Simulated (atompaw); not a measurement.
# Pseudopotential generation, with input and output: Ta

Tantalum (Ta, Z = 73), core [Kr] 4d10 4f14, reference valence 5s2 5p6 5d3 6s0.5 6p0 (an ion of charge +1.5), valence charge 13. Computed at this level: PAW (atompaw) potential, PBE, scalar-relativistic, made with atompaw 4.2.0.5.

### The input
```
Ta 73
GGA-PBE scalarrelativistic loggrid 2001 logderivrange -8 5 326
6 6 5 4 0 0
6 0 0.5
6 1 0
5 2 3
0 0 0
c
c
c
c
v
v
c
c
c
v
v
c
c
v
c
2
2.65 2.20 2.54 1.65
n
n
y
2.8
n
custom polynom2 7 10 vanderbiltortho besselshape
3 0 ultrasoft
1.40
2.65
1.45
2.65
2.65
2.65
```

The lines that ask for output files, and the closing END, are left off the end of the input.

Hardware: 1 CPU thread, shared host.

Run as:
```bash
atompaw < Ta.input > Ta.log
```

### Output
```
 Completed calculations for Ta (AE)

 Exchange-correlation type: GGA, Perdew-Burke-Ernzerhof

 Radial integration grid is logarithmic
 r0 =   9.3554737E-05 h =   6.8294958E-03   n =      2001 rmax =   8.0000000E+01

 Scalar relativistic calculation

 AEatom converged in  34 iterations
   nz     =  73.00
   delta  =       3.941229477416E-15

 All Electron Orbital energies:
  n  l      occupancy      energy
  1  0      2.0000000E+00 -4.9525946E+03
  2  0      2.0000000E+00 -8.5158272E+02
  3  0      2.0000000E+00 -1.9572163E+02
  4  0      2.0000000E+00 -4.0563821E+01
  5  0      2.0000000E+00 -6.1922311E+00
  6  0      5.0000000E-01 -1.0990058E+00
  2  1      6.0000000E+00 -7.4630440E+02
  3  1      6.0000000E+00 -1.6441399E+02
  4  1      6.0000000E+00 -3.0295784E+01
  5  1      6.0000000E+00 -3.7236961E+00
  6  1      0.0000000E+00 -6.9842059E-01
  3  2      1.0000000E+01 -1.2790818E+02
  4  2      1.0000000E+01 -1.7158268E+01
  5  2      3.0000000E+00 -1.0505977E+00
  4  3      1.4000000E+01 -2.6426131E+00

 Total energy
   Total                    :   -31208.00873757601585

 ---
 Completed calculations for Ta (SC)

 Exchange-correlation type: GGA, Perdew-Burke-Ernzerhof

 Radial integration grid is logarithmic
 r0 =   9.3554737E-05 h =   6.8294958E-03   n =      2001 rmax =   8.0000000E+01

 Scalar relativistic calculation

 SCatom converged in   4 iterations
   nz     =  73.00
   delta  =       1.049885133250E-14

 Valence Electron Orbital energies:
  n  l      occupancy      energy
   5  0      2.0000000E+00 -6.1922311E+00
   6  0      5.0000000E-01 -1.0990058E+00
   5  1      6.0000000E+00 -3.7236961E+00
   6  1      0.0000000E+00 -6.9842058E-01
   5  2      3.0000000E+00 -1.0505977E+00

 Total energy
   Total                    :   -31208.00873762938863
   Valence                  :     -725.30075073677779

 PAW parameters:
       lmax =            2
         rc =    2.6668654622231638
        irc =         1503
   rc_shape =    2.2026705764402972
    rc_vloc =    2.5423671857515049
    rc_core =    1.6533732375042591
   Vloc: Non norm-conserving form with l= 3;e=   0.0000E+00
   Projector type: improved polynomial pseudization + Vanderbilt ortho.
   Bessel compensation charge shape zeroed at   2.2027E+00

 Number of basis functions     6
 No.   n  nodes  l      Energy         Cp coeff         Occ
  1    5    4    0   -0.6192231E+01 -0.4858170E+00  0.2000000E+01
  2    6    5    0   -0.1099006E+01  0.2503869E+01  0.5000000E+00
  3    5    3    1   -0.3723696E+01 -0.5401688E+00  0.6000000E+01
  4    6    4    1   -0.6984206E+00  0.7213023E+01  0.0000000E+00
  5    5    2    2   -0.1050598E+01  0.1431859E+02  0.3000000E+01
  6  999    3    2    0.2800000E+01 -0.2439181E+01  0.0000000E+00

 Eigenvalues of overlap operator (in the basis of projectors):
    1        2.48725959E-01
    2        4.75387185E-01
    3        1.03434926E+00
    4        1.72902986E+01
    5        1.10096235E+02
    6        7.83058222E+04

 Orbital leakage outside PAW augmentation regions
   orb  is_core?  %out_of_sphere
   1 0    T           0.00
   2 0    T           0.00
   3 0    T           0.00
   4 0    T           0.00
   5 0    F           0.12
   6 0    F          59.48
   2 1    T           0.00
   3 1    T          -0.00
   4 1    T           0.00
   5 1    F           0.95
   6 1    F          83.21
   3 2    T           0.00
   4 2    T           0.00
   5 2    F          20.45
   4 3    T           0.06

 Summary of PAW energies
   Total valence energy     :   -725.30077572556058
   Smooth energy            :     45.10644349489930
   One center               :   -770.40721922045987
   Smooth kinetic           :     31.94892810267874
   Vloc energy              :     17.31380978036206
   Smooth exch-corr         :    -16.37984949606513
   One-center xc            :   -613.25402786467225
```

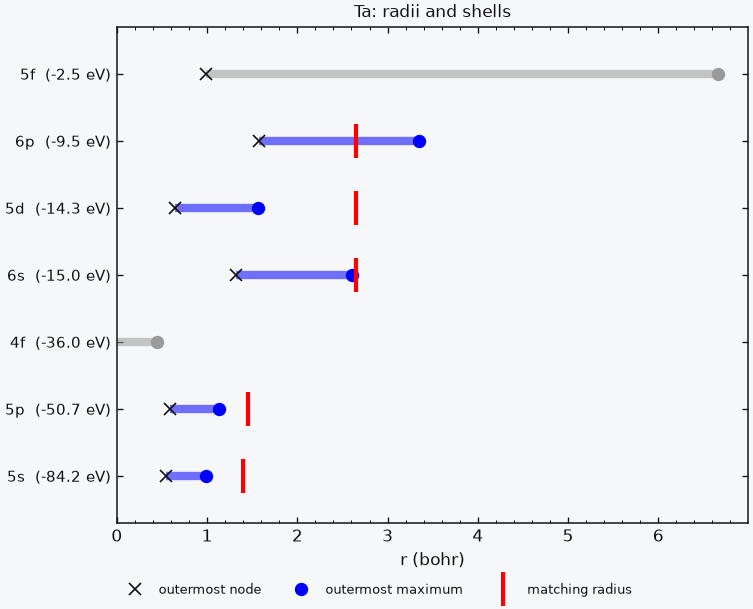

*Outer shells of the all-electron reference atom: each bar runs from the outermost node (or the nucleus) to the outermost maximum of u(r); the tick is the radius chosen for the pseudo-wave. Shells without a tick have no pseudo-wave of their own. Levels, nodes and maxima are from ld1.x, scalar-relativistic.*

- Radii against the shells: 5s: 1.40 bohr, outside the maximum; 5p: 1.45 bohr, outside the maximum; 6s: 2.65 bohr, outside the maximum; 5d: 2.65 bohr, outside the maximum; 6p: 2.65 bohr, between node and maximum.

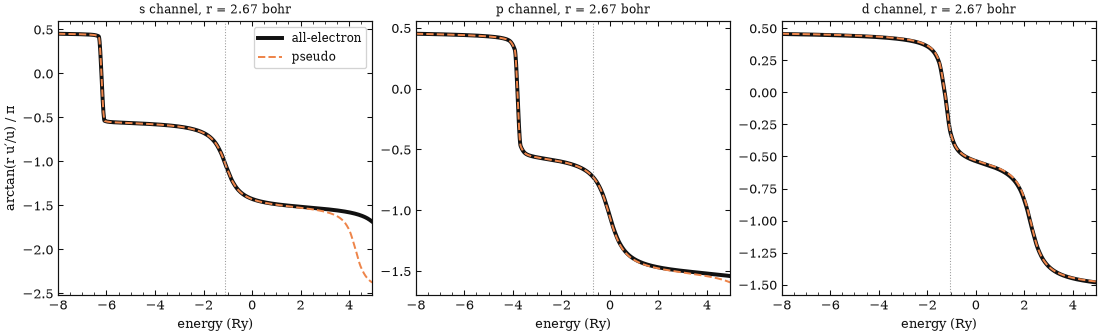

*Unwrapped phase arctan(r u′/u) in units of π against energy, all-electron (solid) and pseudo (dashed); the pseudo phase is matched to the all-electron one at the reference energy. Here u = r R(r). A near-vertical step is a level narrower than the spacing of the points behind the curves. The dotted line marks the reference energy of the channel.*

- Ghost states: Going away from the reference energies, the phases part by more than π/2 in: s at about 4.4 Ry (above its reference energy, pseudo phase lower). Such a step is either a state that only one of the two atoms has or an ordinary level shifted in energy. The separate test gives: no ghost state below the valence levels in the s, p, d, f channels.
- First channel to depart above its reference energy: the s channel: its phase error passes 0.05 rad 3.5 Ry above its reference energy, against 4.1 Ry for p.
- Range over which the phases agree within 0.05 rad: s: up to about 2.4 Ry; p: up to about 3.4 Ry; d: over the whole range drawn.

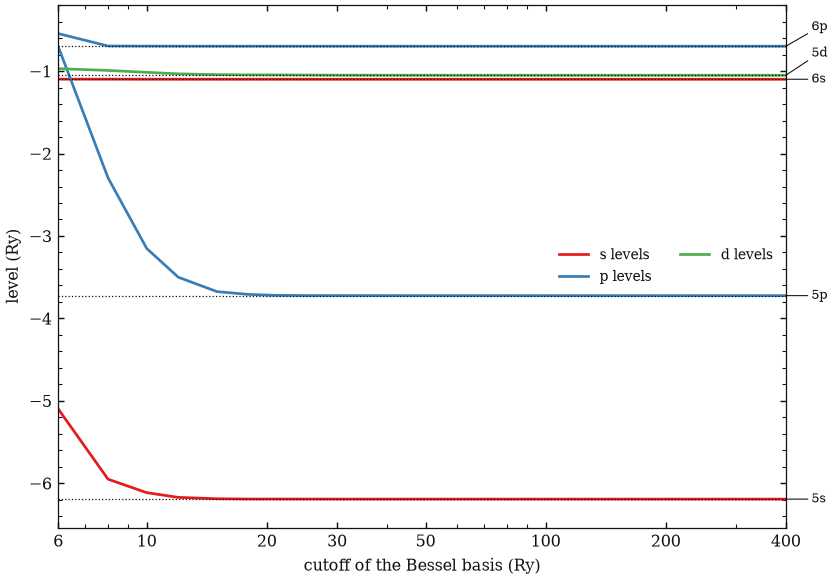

*The pseudo-atom Hamiltonian at the reference potential is diagonalised in spherical Bessel functions (20 bohr box) up to the cutoff. Curves: the lowest levels of each channel that holds a bound state. Dotted lines: the all-electron valence levels.*

- Ghost states: no ghost state below the valence levels in the s, p, d, f channels. The curves of the valence states settle on the dotted lines.
- All-electron valence levels: 5s: -6.2 Ry; 6s: -1.10 Ry; 5p: -3.7 Ry; 6p: -0.70 Ry; 5d: -1.05 Ry.

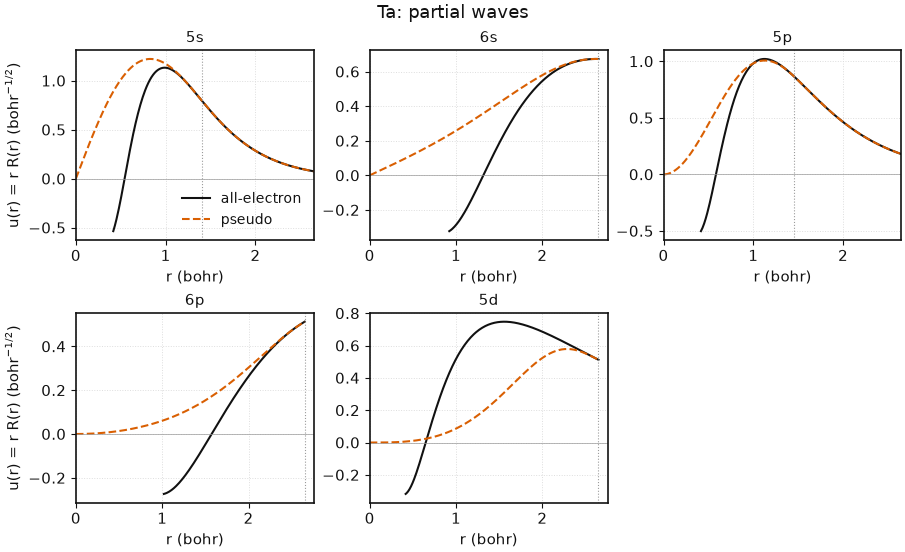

*Partial waves u(r) = r R(r), all-electron (solid) and pseudo (dashed). Dotted lines mark the matching radii. The innermost oscillations of some all-electron curves aren't drawn.*

Pseudo-waves: 5s has no node; 6s has no node; 5p has no node; 6p has no node; 5d has no node. 6s and 6p have no node although a lower shell of the same l is in the valence; a PAW or ultrasoft set allows that, since orthogonality runs through the overlap operator.

### Results in brief

- outcome: generated
- cutoffs needed: 30 Ry and 110 Ry (the cutoffs, on a coarse ladder, from which the occupation-weighted sum of valence levels, in a spherical-Bessel basis at the reference potential, stays within 10 and 1 mRy of its value at 400 Ry); ghost states and empty shells don't enter this sum
- ghost test: no ghost state below the valence levels in the s, p, d, f channels (spherical-Bessel basis up to 400 Ry, 20 bohr box)
- lowest eigenvalue of the overlap operator S in a Bessel basis (separate test): 0.38 (s channel)
- overlap eigenvalues printed by atompaw (projector basis): 0.249, 0.475, 1.03, 17.3, 110, 7.83e+04
- share of each valence orbital outside the PAW sphere: 5s 0 %, 6s 59 %, 5p 1 %, 6p 83 %, 5d 20 %
- range over which the phases arctan(r u′/u) at the test radius agree within 0.05 rad (a looser test near the poles than one of phase shifts): s: up to about 2.4 Ry; p: up to about 3.4 Ry; d: over the whole range computed
- valence energy, all-electron and PAW: −725.3008 and −725.3008 Ry
- wall time: 7.6 s
